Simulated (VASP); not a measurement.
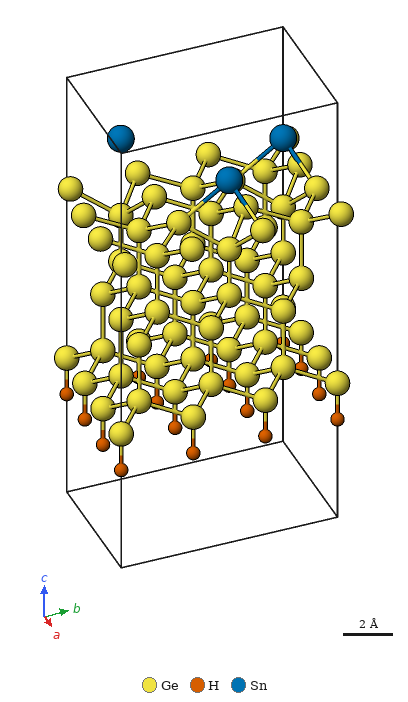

*The input geometry (ball-and-stick view of the cell of the calculation, with the vacuum cut short, seen slightly off an axis).*

# Geometry relaxation, with input and output: SnGe₁₈H₃ (part 1 of 5)

- system: SnGe₁₈H₃ (slab, 66 atoms in the cell)
- method: Kohn-Sham DFT of a periodic cell, LDA, VASP PAW LDA potentials, minimal (VASP 6.6.1)

The run did not end well.

### INCAR
```
ALGO = Fast ; EDIFF = 1E-6
EDIFFG = -0.01 ; ENCUT = 300
GGA = CA ; IBRION = 2
ISIF = 2 ; ISMEAR = 0
LASPH = True ; LCHARG = False
LREAL = False ; LWAVE = False
NELM = 60 ; NSW = 60
PREC = Accurate ; SIGMA = 0.03
```

### KPOINTS
```
k-points
0
Gamma
  3 3 1
```

### POSCAR
```
SnGe18H3
1.0
   11.9324269300      0.0000000000      0.0000000000
   -5.9662134700     10.3337848500      0.0000000000
    0.0000000000      0.0000000000     21.8670893400
Ge H Sn
54 9 3
Selective dynamics
Direct
    0.0077416000      0.0154831900      0.7027496500  T T T
    0.0077416000      0.3255917300      0.7027496500  T T T
   -0.0154831900      0.6589250700      0.7027496500  T T T
    0.3410749300     -0.0077416000      0.7027496500  T T T
    0.3178501400      0.3255917300      0.7027496500  T T T
    0.3410749300      0.6821498600      0.7027496500  T T T
    0.6511834800     -0.0077416000      0.7027496500  T T T
    0.6744082700      0.3488165200      0.7027496500  T T T
    0.6744082700      0.6589250700      0.7027496500  T T T
    0.1111111100      0.2222222200      0.6450419800  T T T
    0.1111111100      0.5555555600      0.6656208500  T T T
    0.1111111100      0.8888888900      0.6656208500  T T T
    0.4444444400      0.2222222200      0.6656208500  T T T
    0.4444444400      0.5555555600      0.6656208500  T T T
    0.4444444400      0.8888888900      0.6450419800  T T T
    0.7777777800      0.2222222200      0.6656208500  T T T
    0.7777777800      0.5555555600      0.6450419800  T T T
    0.7777777800      0.8888888900      0.6656208500  T T T
    0.1111111100      0.2222222200      0.5542344400  T T T
    0.1111111100      0.5555555600      0.5542344400  T T T
    0.1111111100      0.8888888900      0.5542344400  T T T
    0.4444444400      0.2222222200      0.5542344400  T T T
    0.4444444400      0.5555555600      0.5542344400  T T T
    0.4444444400      0.8888888900      0.5542344400  T T T
    0.7777777800      0.2222222200      0.5542344400  T T T
    0.7777777800      0.5555555600      0.5542344400  T T T
    0.7777777800      0.8888888900      0.5542344400  T T T
    0.2222222200      0.1111111100      0.5171056400  T T T
    0.2222222200      0.4444444400      0.5171056400  T T T
    0.2222222200      0.7777777800      0.5171056400  T T T
    0.5555555600      0.1111111100      0.5171056400  T T T
    0.5555555600      0.4444444400      0.5171056400  T T T
    0.5555555600      0.7777777800      0.5171056400  T T T
    0.8888888900      0.1111111100      0.5171056400  T T T
    0.8888888900      0.4444444400      0.5171056400  T T T
    0.8888888900      0.7777777800      0.5171056400  T T T
    0.2222222200      0.1111111100      0.4057192400  F F F
    0.2222222200      0.4444444400      0.4057192400  F F F
    0.2222222200      0.7777777800      0.4057192400  F F F
    0.5555555600      0.1111111100      0.4057192400  F F F
    0.5555555600      0.4444444400      0.4057192400  F F F
    0.5555555600      0.7777777800      0.4057192400  F F F
    0.8888888900      0.1111111100      0.4057192400  F F F
    0.8888888900      0.4444444400      0.4057192400  F F F
    0.8888888900      0.7777777800      0.4057192400  F F F
    0.0000000000      0.0000000000      0.3685904400  F F F
    0.0000000000      0.3333333300      0.3685904400  F F F
    0.0000000000      0.6666666700      0.3685904400  F F F
    0.3333333300      0.0000000000      0.3685904400  F F F
    0.3333333300      0.3333333300      0.3685904400  F F F
    0.3333333300      0.6666666700      0.3685904400  F F F
    0.6666666700      0.0000000000      0.3685904400  F F F
    0.6666666700      0.3333333300      0.3685904400  F F F
    0.6666666700      0.6666666700      0.3685904400  F F F
    0.0000000000      0.0000000000      0.2972503500  F F F
    0.0000000000      0.3333333300      0.2972503500  F F F
    0.0000000000      0.6666666700      0.2972503500  F F F
    0.3333333300      0.0000000000      0.2972503500  F F F
    0.3333333300      0.3333333300      0.2972503500  F F F
    0.3333333300      0.6666666700      0.2972503500  F F F
    0.6666666700      0.0000000000      0.2972503500  F F F
    0.6666666700      0.3333333300      0.2972503500  F F F
    0.6666666700      0.6666666700      0.2972503500  F F F
    0.1111111100      0.2222222200      0.7969551500  T T T
    0.4444444400      0.8888888900      0.7814066700  T T T
    0.7777777800      0.5555555600      0.7814066700  T T T
```

Run on 1 thread of Intel Xeon (Sapphire Rapids), 360 GiB of memory available, shared host.

Run as:
```bash
cat potpaw_LDA.64/Ge/POTCAR potpaw_LDA.64/H/POTCAR potpaw_LDA.64/Sn/POTCAR > POTCAR
mpirun -np 1 vasp_std > vasp.out
```

### OSZICAR
```
N       E                     dE             d eps       ncg     rms          rms(c)
DAV:   1     0.103749228056E+04    0.10375E+04   -0.58270E+04   912   0.754E+02
DAV:   2    -0.177843203328E+03   -0.12153E+04   -0.11754E+04  1184   0.170E+02
DAV:   3    -0.312800116365E+03   -0.13496E+03   -0.13308E+03  1096   0.613E+01
DAV:   4    -0.318102537610E+03   -0.53024E+01   -0.52411E+01  1240   0.121E+01
DAV:   5    -0.318246392949E+03   -0.14386E+00   -0.14359E+00  1216   0.194E+00    0.189E+01
RMM:   6    -0.311362275010E+03    0.68841E+01   -0.65011E+00   912   0.328E+00    0.109E+01
RMM:   7    -0.309148548016E+03    0.22137E+01   -0.74989E+00   925   0.381E+00    0.220E+00
RMM:   8    -0.309043343087E+03    0.10520E+00   -0.70931E-01   944   0.154E+00    0.905E-01
RMM:   9    -0.309019814736E+03    0.23528E-01   -0.18264E-01   970   0.674E-01    0.412E-01
RMM:  10    -0.309021195633E+03   -0.13809E-02   -0.56994E-02  1033   0.312E-01    0.251E-01
RMM:  11    -0.309022293205E+03   -0.10976E-02   -0.12647E-02   959   0.155E-01    0.126E-01
RMM:  12    -0.309023997741E+03   -0.17045E-02   -0.53867E-03   936   0.993E-02    0.767E-02
RMM:  13    -0.309026001478E+03   -0.20037E-02   -0.19024E-03   957   0.568E-02    0.401E-02
RMM:  14    -0.309028085284E+03   -0.20838E-02   -0.13986E-03   921   0.442E-02    0.294E-02
RMM:  15    -0.309029985031E+03   -0.18997E-02   -0.80719E-04   934   0.309E-02    0.169E-02
RMM:  16    -0.309031187451E+03   -0.12024E-02   -0.24638E-04   921   0.181E-02    0.122E-02
RMM:  17    -0.309032838913E+03   -0.16515E-02   -0.22458E-04   936   0.172E-02    0.748E-03
RMM:  18    -0.309033210645E+03   -0.37173E-03   -0.49182E-05   878   0.776E-03    0.377E-03
RMM:  19    -0.309033378156E+03   -0.16751E-03   -0.21631E-05   821   0.499E-03    0.182E-03
RMM:  20    -0.309033427646E+03   -0.49489E-04   -0.73184E-06   720   0.273E-03    0.864E-04
RMM:  21    -0.309033445955E+03   -0.18309E-04   -0.29916E-06   628   0.176E-03    0.537E-04
RMM:  22    -0.309033448542E+03   -0.25877E-05   -0.61295E-07   445   0.915E-04    0.218E-04
RMM:  23    -0.309033449515E+03   -0.97229E-06   -0.27635E-07   361   0.685E-04
   1 F= -.30903345E+03 E0= -.30902747E+03  d E =-.309033E+03
       N       E                     dE             d eps       ncg     rms          rms(c)
DAV:   1    -0.307340352708E+03    0.16931E+01   -0.26077E+02   976   0.306E+01    0.632E+00
RMM:   2    -0.309986836640E+03   -0.26465E+01   -0.29442E+01   913   0.857E+00    0.248E+00
RMM:   3    -0.310242416792E+03   -0.25558E+00   -0.36367E+00   942   0.302E+00    0.184E+00
RMM:   4    -0.310270159587E+03   -0.27743E-01   -0.56571E-01  1013   0.119E+00    0.129E+00
RMM:   5    -0.310263611944E+03    0.65476E-02   -0.99523E-02   924   0.555E-01    0.279E-01
RMM:   6    -0.310263456229E+03    0.15571E-03   -0.27816E-02  1049   0.268E-01    0.141E-01
RMM:   7    -0.310263506100E+03   -0.49871E-04   -0.59881E-03   976   0.111E-01    0.575E-02
RMM:   8    -0.310263995228E+03   -0.48913E-03   -0.12748E-03  1116   0.515E-02    0.262E-02
RMM:   9    -0.310264410557E+03   -0.41533E-03   -0.18861E-04   957   0.191E-02    0.991E-03
RMM:  10    -0.310264699773E+03   -0.28922E-03   -0.84114E-05   970   0.112E-02    0.820E-03
RMM:  11    -0.310265003438E+03   -0.30366E-03   -0.67437E-05   902   0.880E-03    0.427E-03
RMM:  12    -0.310265150365E+03   -0.14693E-03   -0.29572E-05   811   0.521E-03    0.465E-03
RMM:  13    -0.310265233658E+03   -0.83293E-04   -0.15562E-05   774   0.361E-03    0.122E-03
RMM:  14    -0.310265265267E+03   -0.31609E-04   -0.39146E-06   650   0.192E-03    0.797E-04
RMM:  15    -0.310265285613E+03   -0.20347E-04   -0.23077E-06   551   0.134E-03    0.354E-04
RMM:  16    -0.310265290657E+03   -0.50441E-05   -0.56446E-07   401   0.813E-04    0.321E-04
RMM:  17    -0.310265292940E+03   -0.22825E-05   -0.42149E-07   367   0.727E-04    0.115E-04
RMM:  18    -0.310265293060E+03   -0.11964E-06   -0.55466E-08   254   0.499E-04
   2 F= -.31026529E+03 E0= -.31026025E+03  d E =-.123184E+01
       N       E                     dE             d eps       ncg     rms          rms(c)
DAV:   1    -0.311904463288E+03   -0.16392E+01   -0.80993E+01   944   0.160E+01    0.385E+00
RMM:   2    -0.312438424365E+03   -0.53396E+00   -0.62579E+00   912   0.416E+00    0.104E+00
RMM:   3    -0.312531692155E+03   -0.93268E-01   -0.10179E+00   947   0.156E+00    0.839E-01
RMM:   4    -0.312539124886E+03   -0.74327E-02   -0.13296E-01  1023   0.568E-01    0.660E-01
RMM:   5    -0.312535302714E+03    0.38222E-02   -0.25726E-02   923   0.265E-01    0.136E-01
RMM:   6    -0.312535491999E+03   -0.18928E-03   -0.64236E-03  1040   0.130E-01    0.677E-02
RMM:   7    -0.312535490540E+03    0.14588E-05   -0.11832E-03   974   0.528E-02    0.269E-02
RMM:   8    -0.312535667479E+03   -0.17694E-03   -0.53873E-04   960   0.302E-02    0.145E-02
RMM:   9    -0.312535730461E+03   -0.62982E-04   -0.89481E-05   946   0.146E-02    0.850E-03
RMM:  10    -0.312535901332E+03   -0.17087E-03   -0.54717E-05   927   0.948E-03    0.664E-03
RMM:  11    -0.312535934759E+03   -0.33427E-04   -0.16786E-05   858   0.447E-03    0.439E-03
RMM:  12    -0.312536052684E+03   -0.11792E-03   -0.26883E-05   852   0.548E-03    0.340E-03
RMM:  13    -0.312536069147E+03   -0.16463E-04   -0.33114E-06   653   0.206E-03    0.172E-03
RMM:  14    -0.312536089460E+03   -0.20313E-04   -0.30741E-06   614   0.176E-03    0.450E-04
RMM:  15    -0.312536098071E+03   -0.86111E-05   -0.12713E-06   479   0.108E-03    0.378E-04
RMM:  16    -0.312536103975E+03   -0.59044E-05   -0.10396E-06   423   0.947E-04    0.362E-04
RMM:  17    -0.312536104421E+03   -0.44563E-06   -0.86080E-08   277   0.555E-04
   3 F= -.31253610E+03 E0= -.31253013E+03  d E =-.350265E+01
       N       E                     dE             d eps       ncg     rms          rms(c)
DAV:   1    -0.312864538579E+03   -0.32843E+00   -0.59918E+00   960   0.457E+00    0.945E-01
RMM:   2    -0.312902855167E+03   -0.38317E-01   -0.48178E-01   912   0.124E+00    0.305E-01
RMM:   3    -0.312909049431E+03   -0.61943E-02   -0.78345E-02   964   0.495E-01    0.150E-01
RMM:   4    -0.312909856842E+03   -0.80741E-03   -0.15872E-02  1003   0.204E-01    0.912E-02
RMM:   5    -0.312909912840E+03   -0.55998E-04   -0.19632E-03   991   0.769E-02    0.423E-02
RMM:   6    -0.312909927826E+03   -0.14986E-04   -0.38394E-04  1019   0.343E-02    0.119E-02
RMM:   7    -0.312909936387E+03   -0.85603E-05   -0.85424E-05  1127   0.139E-02    0.521E-03
RMM:   8    -0.312909939088E+03   -0.27009E-05   -0.10801E-05   844   0.460E-03    0.184E-03
RMM:   9    -0.312909940245E+03   -0.11571E-05   -0.13410E-06   576   0.176E-03    0.597E-04
RMM:  10    -0.312909940827E+03   -0.58218E-06   -0.34835E-07   489   0.972E-04
   4 F= -.31290994E+03 E0= -.31290460E+03  d E =-.373836E+00
       N       E                     dE             d eps       ncg     rms          rms(c)
DAV:   1    -0.312980701101E+03   -0.70761E-01   -0.54276E+00   944   0.434E+00    0.879E-01
RMM:   2    -0.313015611748E+03   -0.34911E-01   -0.43012E-01   913   0.117E+00    0.281E-01
RMM:   3    -0.313021282535E+03   -0.56708E-02   -0.69621E-02   963   0.466E-01    0.139E-01
RMM:   4    -0.313021967418E+03   -0.68488E-03   -0.14082E-02   991   0.193E-01    0.726E-02
RMM:   5    -0.313022092573E+03   -0.12516E-03   -0.18706E-03  1051   0.718E-02    0.377E-02
RMM:   6    -0.313022099909E+03   -0.73359E-05   -0.26691E-04   970   0.295E-02    0.775E-03
RMM:   7    -0.313022107524E+03   -0.76150E-05   -0.68356E-05  1135   0.128E-02    0.466E-03
RMM:   8    -0.313022109874E+03   -0.23500E-05   -0.94843E-06   872   0.442E-03    0.191E-03
RMM:   9    -0.313022110725E+03   -0.85033E-06   -0.12746E-06   575   0.177E-03
   5 F= -.31302211E+03 E0= -.31301732E+03  d E =-.486006E+00
       N       E                     dE             d eps       ncg     rms          rms(c)
DAV:   1    -0.313110208593E+03   -0.88099E-01   -0.17923E+00   960   0.255E+00    0.437E-01
RMM:   2    -0.313118201309E+03   -0.79927E-02   -0.10510E-01   912   0.585E-01    0.150E-01
RMM:   3    -0.313119906530E+03   -0.17052E-02   -0.18988E-02   977   0.239E-01    0.814E-02
RMM:   4    -0.313120144384E+03   -0.23785E-03   -0.35976E-03  1008   0.100E-01    0.385E-02
RMM:   5    -0.313120182522E+03   -0.38138E-04   -0.46437E-04  1075   0.364E-02    0.198E-02
RMM:   6    -0.313120186714E+03   -0.41923E-05   -0.65356E-05   960   0.142E-02    0.384E-03
RMM:   7    -0.313120191206E+03   -0.44916E-05   -0.18042E-05   961   0.687E-03    0.241E-03
RMM:   8    -0.313120195297E+03   -0.40914E-05   -0.23475E-06   612   0.237E-03    0.859E-04
RMM:   9    -0.313120198050E+03   -0.27530E-05   -0.57787E-07   536   0.119E-03    0.427E-04
RMM:  10    -0.313120201824E+03   -0.37737E-05   -0.44793E-07   457   0.859E-04    0.212E-04
RMM:  11    -0.313120204584E+03   -0.27601E-05   -0.31939E-07   337   0.665E-04    0.180E-04
RMM:  12    -0.313120207883E+03   -0.32989E-05   -0.57653E-07   368   0.738E-04    0.892E-05
RMM:  13    -0.313120208579E+03   -0.69595E-06   -0.69899E-08   247   0.525E-04
   6 F= -.31312021E+03 E0= -.31311497E+03  d E =-.980979E-01
       N       E                     dE             d eps       ncg     rms          rms(c)
DAV:   1    -0.313149507102E+03   -0.29299E-01   -0.28577E+00   952   0.322E+00    0.552E-01
RMM:   2    -0.313162193910E+03   -0.12687E-01   -0.16723E-01   912   0.739E-01    0.190E-01
RMM:   3    -0.313164924901E+03   -0.27310E-02   -0.30733E-02   978   0.302E-01    0.103E-01
RMM:   4    -0.313165265954E+03   -0.34105E-03   -0.53687E-03  1009   0.125E-01    0.481E-02
RMM:   5    -0.313165328223E+03   -0.62269E-04   -0.75585E-04  1070   0.460E-02    0.232E-02
RMM:   6    -0.313165335906E+03   -0.76831E-05   -0.11231E-04   972   0.180E-02    0.490E-03
RMM:   7    -0.313165342778E+03   -0.68717E-05   -0.29176E-05  1042   0.847E-03    0.302E-03
RMM:   8    -0.313165349212E+03   -0.64346E-05   -0.35909E-06   638   0.280E-03    0.918E-04
RMM:   9    -0.313165352816E+03   -0.36034E-05   -0.80944E-07   550   0.133E-03    0.529E-04
RMM:  10    -0.313165358379E+03   -0.55631E-05   -0.60020E-07   490   0.978E-04    0.273E-04
```

### Parts of OUTCAR
```
EDIFF = 1E-6
   EDIFFG = -0.01
   ENCUT = 300
   GGA = CA
   IBRION = 2
   ISIF = 2
   ISMEAR = 0
   LASPH = True
   LREAL = False
   NELM = 60
   NSW = 60
   PREC = Accurate

 ion  position               nearest neighbor table
   1  0.008  0.015  0.703-  10 2.48  12 2.52  18 2.52  64 2.97
   2  0.008  0.326  0.703-  10 2.48  16 2.52  11 2.52  64 2.97
   3  0.985  0.659  0.703-  17 2.48  11 2.52  12 2.52  66 2.74
   4  0.341  0.992  0.703-  15 2.48  12 2.52  13 2.52  65 2.74
   5  0.318  0.326  0.703-  10 2.48  13 2.52  14 2.52  64 2.97
   6  0.341  0.682  0.703-  15 2.48  14 2.52  11 2.52  65 2.74
   7  0.651  0.992  0.703-  15 2.48  18 2.52  16 2.52  65 2.74
   8  0.674  0.349  0.703-  17 2.48  16 2.52  13 2.52  66 2.74
   9  0.674  0.659  0.703-  17 2.48  18 2.52  14 2.52  66 2.74
  10  0.111  0.222  0.645-  19 1.99   2 2.48   5 2.48   1 2.48  64 3.32
  11  0.111  0.556  0.666-  20 2.44   3 2.52   6 2.52   2 2.52
  12  0.111  0.889  0.666-  21 2.44   1 2.52   3 2.52   4 2.52
  13  0.444  0.222  0.666-  22 2.44   5 2.52   4 2.52   8 2.52
  14  0.444  0.556  0.666-  23 2.44   6 2.52   5 2.52   9 2.52
  15  0.444  0.889  0.645-  24 1.99   4 2.48   6 2.48   7 2.48  65 2.98
  16  0.778  0.222  0.666-  25 2.44   8 2.52   7 2.52   2 2.52
  17  0.778  0.556  0.645-  26 1.99   9 2.48   3 2.48   8 2.48  66 2.98
  18  0.778  0.889  0.666-  27 2.44   7 2.52   1 2.52   9 2.52
  19  0.111  0.222  0.554-  10 1.99  34 2.44  29 2.44  28 2.44
  20  0.111  0.556  0.554-  35 2.44  30 2.44  29 2.44  11 2.44
  21  0.111  0.889  0.554-  36 2.44  28 2.44  30 2.44  12 2.44
  22  0.444  0.222  0.554-  28 2.44  32 2.44  31 2.44  13 2.44
  23  0.444  0.556  0.554-  29 2.44  33 2.44  14 2.44  32 2.44
  24  0.444  0.889  0.554-  15 1.99  30 2.44  31 2.44  33 2.44
  25  0.778  0.222  0.554-  31 2.44  35 2.44  34 2.44  16 2.44
  26  0.778  0.556  0.554-  17 1.99  32 2.44  36 2.44  35 2.44
  27  0.778  0.889  0.554-  33 2.44  34 2.44  36 2.44  18 2.44
  28  0.222  0.111  0.517-  37 2.44  22 2.44  21 2.44  19 2.44
  29  0.222  0.444  0.517-  38 2.44  23 2.44  19 2.44  20 2.44
  30  0.222  0.778  0.517-  39 2.44  24 2.44  20 2.44  21 2.44
  31  0.556  0.111  0.517-  40 2.44  25 2.44  24 2.44  22 2.44
  32  0.556  0.444  0.517-  41 2.44  26 2.44  22 2.44  23 2.44
  33  0.556  0.778  0.517-  42 2.44  27 2.44  23 2.44  24 2.44
  34  0.889  0.111  0.517-  43 2.44  19 2.44  27 2.44  25 2.44
  35  0.889  0.444  0.517-  44 2.44  20 2.44  25 2.44  26 2.44
  36  0.889  0.778  0.517-  45 2.44  21 2.44  26 2.44  27 2.44
  37  0.222  0.111  0.406-  28 2.44  46 2.44  50 2.44  49 2.44
  38  0.222  0.444  0.406-  29 2.44  47 2.44  50 2.44  51 2.44
  39  0.222  0.778  0.406-  30 2.44  48 2.44  49 2.44  51 2.44
  40  0.556  0.111  0.406-  31 2.44  53 2.44  52 2.44  49 2.44
  41  0.556  0.444  0.406-  32 2.44  53 2.44  50 2.44  54 2.44
  42  0.556  0.778  0.406-  33 2.44  52 2.44  54 2.44  51 2.44
  43  0.889  0.111  0.406-  34 2.44  52 2.44  47 2.44  46 2.44
  44  0.889  0.444  0.406-  35 2.44  53 2.44  47 2.44  48 2.44
  45  0.889  0.778  0.406-  36 2.44  54 2.44  46 2.44  48 2.44
  46  0.000  0.000  0.369-  55 1.56  37 2.44  45 2.44  43 2.44
  47  0.000  0.333  0.369-  56 1.56  38 2.44  43 2.44  44 2.44
  48  0.000  0.667  0.369-  57 1.56  39 2.44  45 2.44  44 2.44
  49  0.333  0.000  0.369-  58 1.56  39 2.44  37 2.44  40 2.44
  50  0.333  0.333  0.369-  59 1.56  37 2.44  38 2.44  41 2.44
  51  0.333  0.667  0.369-  60 1.56  39 2.44  42 2.44  38 2.44
  52  0.667  0.000  0.369-  61 1.56  43 2.44  42 2.44  40 2.44
  53  0.667  0.333  0.369-  62 1.56  44 2.44  40 2.44  41 2.44
  54  0.667  0.667  0.369-  63 1.56  45 2.44  42 2.44  41 2.44
  55  0.000  0.000  0.297-  46 1.56
  56  0.000  0.333  0.297-  47 1.56
  57  0.000  0.667  0.297-  48 1.56
  58  0.333  0.000  0.297-  49 1.56
  59  0.333  0.333  0.297-  50 1.56
  60  0.333  0.667  0.297-  51 1.56
  61  0.667  0.000  0.297-  52 1.56
  62  0.667  0.333  0.297-  53 1.56
  63  0.667  0.667  0.297-  54 1.56
  64  0.111  0.222  0.797-   2 2.97   5 2.97   1 2.97  10 3.32
  65  0.444  0.889  0.781-   4 2.74   6 2.74   7 2.74  15 2.98
  66  0.778  0.556  0.781-   9 2.74   3 2.74   8 2.74  17 2.98
```

Time and hardware: the LDA relaxation behind this (66 atoms in its input) was stopped at its time limit after 3.4 h of wall time on one MPI rank of Intel Xeon Platinum 8488C (Sapphire Rapids). The machine was shared with other jobs.
